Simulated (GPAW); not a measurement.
# Atomisation calculation of AlNH₄

- system: AlNH₄ (AlH2(NH2)), SMILES [H][Al]([H])[NH2]
- method: revPBE/plane waves, RKS, scalar-relativistic datasets (GPAW 26.7.0)

The geometry comes from this level: GFN2-xTB.

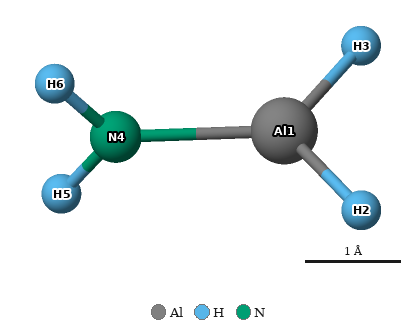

Fig. 1: The input geometry (ball-and-stick view, seen at a tilt; atoms are numbered from 1 in the order of the input). Sticks mark near contacts. Bond lengths as drawn: Al–H 1.54 Å, Al–N 1.78 Å and H–N 1.01 Å.

The input (alh4n_atomise.py)
```python
from ase import Atoms
from ase.io import read
from gpaw import GPAW, PW

molecule = read('alh4n.xyz')
molecule.center(vacuum=4.5)

gpaw_calc = GPAW(mode=PW(600), maxiter=100, xc='revPBE', symmetry='off', txt='-')
molecule.calc = gpaw_calc

e = molecule.get_potential_energy()
e_mol = {'revPBE': e}

e_atom = {}
for symbol in sorted(set(molecule.symbols)):
    atom = Atoms(symbol, cell=molecule.cell, pbc=molecule.pbc)
    atom.center()
    atom.calc = GPAW(mode=PW(600),
                     xc='revPBE',
                     maxiter=150,
                     symmetry='off',
                     hund=True,
                     txt=f'{symbol}_atom.txt')
    e = atom.get_potential_energy()
    e_atom[symbol] = {'revPBE': e}

atomisation = {xc: sum(e_atom[x][xc] for x in molecule.symbols) - e_mol[xc] for xc in e_mol}
for xc, de in atomisation.items():
    print(f'{xc:32} {de:9.3f} eV')
```

File alh4n.xyz
```
6

Al     0.411220     0.709780     0.004090
H      1.951140     0.754090     0.040220
H     -0.317540     2.068550    -0.020570
N     -0.477760    -0.827010    -0.006690
H     -0.803830    -1.337930    -0.819770
H     -0.763230    -1.367490     0.802720
```

Run on 1 thread of Arm Neoverse V2, 24 GiB of memory available, shared host.

Command:
```bash
python3 -u alh4n_atomise.py | tee alh4n_atomise.out
```

Output
```
__  _  _
 | _ |_)|_||  |
 |__||  | ||/\| - 26.7.0

units:  Angstrom and eV
cores:  1
OpenMP: False

Versions:
  Python: 3.12.14
  ASE:    3.29.0
  Numpy:  2.5.5
  Scipy:  1.18.1
  Libxc:  7.0.0

        _gpaw.cpython-312-aarch64-linux-gnu.so

Input parameters:
  mode=PW(ecut=600.0),
  maxiter=100,
  symmetry=Symmetry(point_group=False, time_reversal=False),
  xc=XC(name='revPBE')

Diagonalizing LCAO Hamiltonian
Converting LCAO to pw mode
         .----------------------------.
        /|                            |
       / |                            |
      /  |                            |
     /   |                            |
    /    |                            |
   /     |                            |
  /      |                            |
 *       |                            |
 |       |        H                   |
 |       |         Al  H              |
 |       |     HN                     |
 |       |                            |
 |       .-----H----------------------.
 |      /                            /
 |     /                            /
 |    /                            /
 |   /                            /
 |  /                            /
 | /                            /
 |/                            /
 *----------------------------*

Atoms  # Å, Bohr magnetons
|   | symbol |        x |        y |        z |    initial magnetic moments |
|---|--------|----------|----------|----------|-----------------------------|
| 0 |     Al | 5.715050 | 6.577270 | 5.323860 | ( 0.0000,  0.0000,  0.0000) |
| 1 |      H | 7.254970 | 6.621580 | 5.359990 | ( 0.0000,  0.0000,  0.0000) |
| 2 |      H | 4.986290 | 7.936040 | 5.299200 | ( 0.0000,  0.0000,  0.0000) |
| 3 |      N | 4.826070 | 5.040480 | 5.313080 | ( 0.0000,  0.0000,  0.0000) |
| 4 |      H | 4.500000 | 4.529560 | 4.500000 | ( 0.0000,  0.0000,  0.0000) |
| 5 |      H | 4.540600 | 4.500000 | 6.122490 | ( 0.0000,  0.0000,  0.0000) |

Unit cell  # Å
| periodic |         x |         y |         z |   lengths |    angles |
|----------|-----------|-----------|-----------|-----------|-----------|
|       no | 11.754970 |  0.000000 |  0.000000 | 11.754970 | 90.000000 |
|       no |  0.000000 | 12.436040 |  0.000000 | 12.436040 | 90.000000 |
|       no |  0.000000 |  0.000000 | 10.622490 | 10.622490 | 90.000000 |

Number of symmetries: 1
Symmetry operations  # r_c * U_cc + t_c -> r_c
|   | kind |            matrix            |
|---|------|------------------------------|
| 0 |  E   |  1, 0, 0,  0, 1, 0,  0, 0, 1 |

BZ-sampling:
  Number of BZ points: 1
  Number of IBZ points: 1

  Monkhorst-Pack size: [1, 1, 1]
  Monkhorst-Pack shift: [0, 0, 0]

K-points  # in reciprocal-cell coordinates
|   |                                coordinates |     weight |
|---|--------------------------------------------|------------|
| 0 | (  0.00000000,   0.00000000,   0.00000000) | 1.00000000 |

Plane wave coefficients: 25915
Cutoff: 600.0 eV

Spin-components: 1 (collinear spins)
Bands:           12
Projectors:      22
Spin-degeneracy: 2
Datatype:        float64

  Storage: CPU
  Wave functions: 4_975_680 bytes (4_975_680 per core)
  Projectors: 11_609_920 bytes (11_609_920 per core)

Parallelization:
  kpt:    1
  domain: 1
  band:   1

Density:
  Valence electrons: 12.0
  Components: 1
  Grid points: [70 72 63]
  Charge: 0.0  # |e|

Potential:
  Grid points: [70 72 63]

species:
  Al:
    name:    Aluminium
    Z:       13.0
    valence: 3
    core:    10
    charge:  0.0  # [|e|]
    file:    Al.revPBE.gz
    compensation charges:
      type: gauss
      rc: 0.34  # [Å]
      lmax: 2
    cutoffs:
      filter: 1.91  # [Å]
      core: 2.36  # [Å]
    projectors
    | kind |    occ | energy [eV] | rcut [Å] |
    |------|--------|-------------|----------|
    |   3s |  2.000 |      -7.723 |    1.085 |
    |   3p |  1.000 |      -2.699 |    1.085 |
    |    s |        |      19.489 |    1.085 |
    |    p |        |      24.513 |    1.085 |
    |    d |        |       0.000 |    1.085 |

    Using partial waves for Al as LCAO basis

  H:
    name:    Hydrogen
    Z:       1.0
    valence: 1
    core:    0
    charge:  0.0  # [|e|]
    file:    H.revPBE.gz
    compensation charges:
      type: gauss
      rc: 0.15  # [Å]
      lmax: 2
    cutoffs:
      filter: 0.85  # [Å]
      core: 0.53  # [Å]
    projectors
    | kind |    occ | energy [eV] | rcut [Å] |
    |------|--------|-------------|----------|
    |   1s |  1.000 |      -6.547 |    0.476 |
    |    s |        |      20.664 |    0.476 |
    |    p |        |       0.000 |    0.476 |

    Using partial waves for H as LCAO basis

  N:
    name:    Nitrogen
    Z:       7.0
    valence: 5
    core:    2
    charge:  0.0  # [|e|]
    file:    N.revPBE.gz
    compensation charges:
      type: gauss
      rc: 0.18  # [Å]
      lmax: 2
    cutoffs:
      filter: 1.11  # [Å]
      core: 0.96  # [Å]
    projectors
    | kind |    occ | energy [eV] | rcut [Å] |
    |------|--------|-------------|----------|
    |   2s |  2.000 |     -18.619 |    0.603 |
    |   2p |  3.000 |      -7.035 |    0.529 |
    |    s |        |       8.592 |    0.603 |
    |    p |        |      20.177 |    0.529 |
    |    d |        |       0.000 |    0.577 |

    Using partial waves for N as LCAO basis

Reference energy: -8139.543620  # eV

eigensolver:
  PPCG
  Converge bands: occupied
  niter=2

density mixing:
  MSR1-Mixer
  Pratt-step length: 0.05
  Maximum mixing coefficient: 0.75
  Old densities: 10
  SVD Regularization: 0.005
  Good broyden scale: 1.0
  Trust region scale: 1.0
  Backstep threshold: 4.0
  History deletion threshold: 6.0
  Fourier metric: weight=20.0, sigma=0.015

occupation numbers:
  # Zero width

poisson solver:
  ecut: 4800.0  # eV

xc functional:
  name: revPBE with 2 nearest neighbor stencil

Initialization done in: 1.261 s

convergence criteria:
- Maximum [total energy] change in last 3 cyles: 0.0005 eV / valence electron
- Maximum integral of absolute [dens]ity change: 0.0001 electrons / valence electron
- Maximum integral of absolute [eigenst]ate change: 4e-08 eV^2 / valence electron
maximum number of iterations: 100

SCF iterations
|iter     |     time |      energy | eigst |  dens |
|---------|----------|-------------|-------|-------|
|iter:   1| 00:00:02 |  -28.852059 | +0.35 |       |
|iter:   2| 00:00:03 |  -28.023334 | -1.39 | -0.46 |
|iter:   3| 00:00:05 |  -24.826092 | -0.36 | -0.49 |
|iter:   4| 00:00:06 |  -24.762227 | -1.32 | -1.10 |
|iter:   5| 00:00:07 |  -24.753489 | -2.10 | -1.49 |
|iter:   6| 00:00:08 |  -24.755402 | -3.60 | -2.00 |
|iter:   7| 00:00:10 |  -24.755638c| -4.70 | -2.54 |
|iter:   8| 00:00:11 |  -24.755644c| -5.87 | -3.25 |
|iter:   9| 00:00:12 |  -24.755644c| -6.74 | -3.86 |
|iter:  10| 00:00:14 |  -24.755644c| -7.98c| -4.38c|

Converged in 10 steps
SCF loop duration: 11.933 s (1.193 s/step)
Energy contributions relative to reference atoms: (reference = -8139.543620)

Energy contributions:
  Kinetic:          29.597311
  Coulomb:         -29.842497
  Zero:              0.001120
  External:          0.000000
  Xc:              -24.511579
  Entropy:           0.000000
  Spinorbit:         0.000000
  ----------------------------
  Free energy:     -24.755644
  Extrapolated:    -24.755644

dipole moment: (-0.123433, -0.212178, -0.001489)  # |e|*Ang

Fermi level: -3.478
Eigenvalues  # (at kpt = [0.000, 0.000, 0.000])
| band index |      eig [eV] | occ [0-2] |
|------------|---------------|-----------|
|          0 |       -20.084 |     2.000 |
|          1 |       -11.130 |     2.000 |
|          2 |       -10.478 |     2.000 |
|          3 |        -8.136 |     2.000 |
|          4 |        -6.962 |     2.000 |
|          5 |        -5.234 |     2.000 |
|          6 |        -1.722 |     0.000 |
|          7 |        -0.756 |     0.000 |
|          8 |         0.020 |     0.000 |
|          9 |         0.522 |     0.000 |
|         10 |         0.680 |     0.000 |
|         11 |         0.832 |     0.000 |

Gap: 3.512 eV
Transition (v -> c):
  (s=0, k=0, n=5, [0.00, 0.00, 0.00]) -> (s=0, k=0, n=6, [0.00, 0.00, 0.00])
No difference between direct/indirect transitions
vacuum-level: 0.215  # V
revPBE                              17.046 eV
```

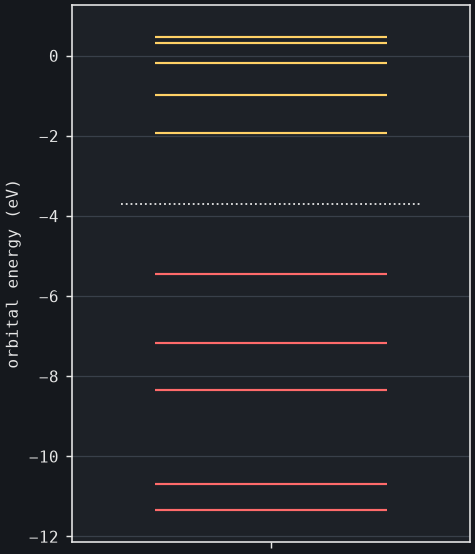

Fig. 2: Orbital energies near the frontier; the dotted line parts filled from empty levels, and levels within 0.02 eV of each other stand side by side. Highest filled −5.45 eV, lowest empty −1.94 eV, 3.51 eV apart.

Summary

- outcome: converged
- energy relative to the program's reference atoms: −24.7556 eV
- atomisation energy: 17.046 eV
- HOMO: −5.45 eV
- LUMO: −1.94 eV
- dipole moment: 1.18 D
- wall time: 52 s
- peak memory: 1.6 GiB
